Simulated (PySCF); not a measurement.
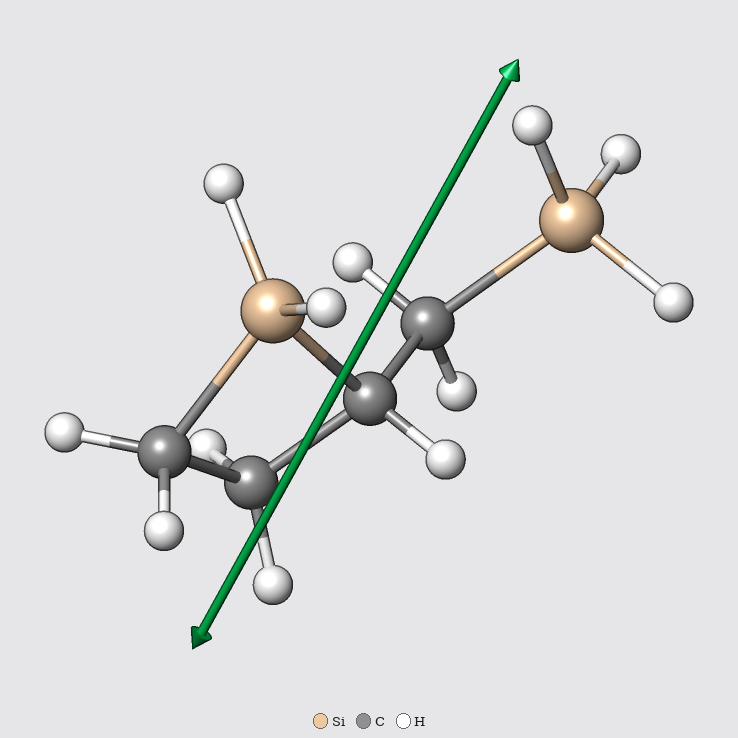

The double arrow shows the direction of the transition dipole to excited singlet state 2 (its length means nothing). Computed geometry: GFN2-xTB optimisation. No frequency run is at hand to confirm it as a minimum. Method: TDDFT PBE0/def2-SVPD, vertical, gas phase, core orbitals frozen in the response (PySCF 2.14.0).

Question: Give its energy, strength and character.

Answer: 6.76 eV (183 nm), oscillator strength 0.041, mainly HOMO−1 → LUMO (weight 0.69); transition dipole 1.26 D.

The geometry is semi-empirical. Around Si such bond lengths and angles can be off by a tenth of an ångström or more and by several degrees, and values that hang on the shape move with them.

The TDDFT PBE0/def2-SVPD run behind this (18 atoms in its input) took 85 s (wall time) on one thread (processor not recorded).
